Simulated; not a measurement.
```sh
dft run in.yaml --threads 2 --pin off --events-out ev --progress --plain --max-ram 4352MiB
```

```yaml
crystal:
  periodic: [false, false, false]
  atoms:
    - {symbol: Si, position_ang: [-1.353518, -1.614294, -0.429528]}
    - {symbol: N, position_ang: [-0.543015, -0.279137, -0.157820]}
    - {symbol: Si, position_ang: [0.858055, 0.605479, 0.255720]}
    - {symbol: H, position_ang: [-2.805871, -1.376836, -0.812257]}
    - {symbol: H, position_ang: [1.225835, 1.516257, -0.861562]}
    - {symbol: H, position_ang: [0.594541, 1.427183, 1.467513]}
    - {symbol: H, position_ang: [2.023963, -0.278662, 0.537934]}
basis:
  gaussian: {orbitals: def2-TZVPP}
magnetization: {spin_polarized: true, initial_magnetization: 1}
hamiltonian: {xc: {name: B3LYP}, dispersion: d4}
```

Work out the structure from the coordinates.

The molecule is H₄NSi₂. Its SMILES string is `[H]/[Si]=N/[SiH3]`. It has no ring. Among its groups: Si–H bond, Si–N bond. This geometry has Cs symmetry. It is an open-shell species. Coordination: 1 Si bent; 1 N bent; 1 Si tetrahedral.

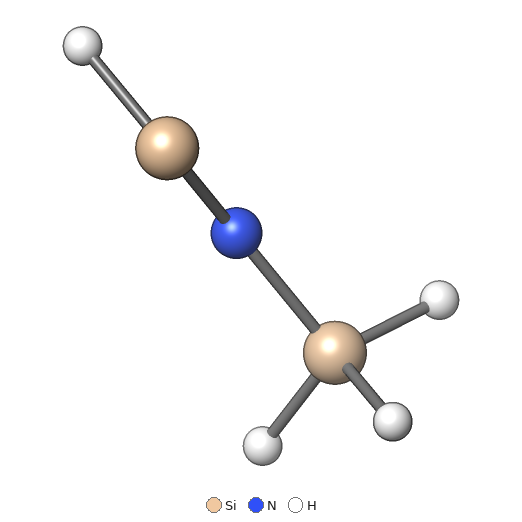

Run time: the B3LYP-D4/def2-TZVPP run behind this (7 atoms in its input) needed 1.9 s of wall time on 2 threads of Intel Xeon 6975P-C. The host was shared, and the program was a development build.
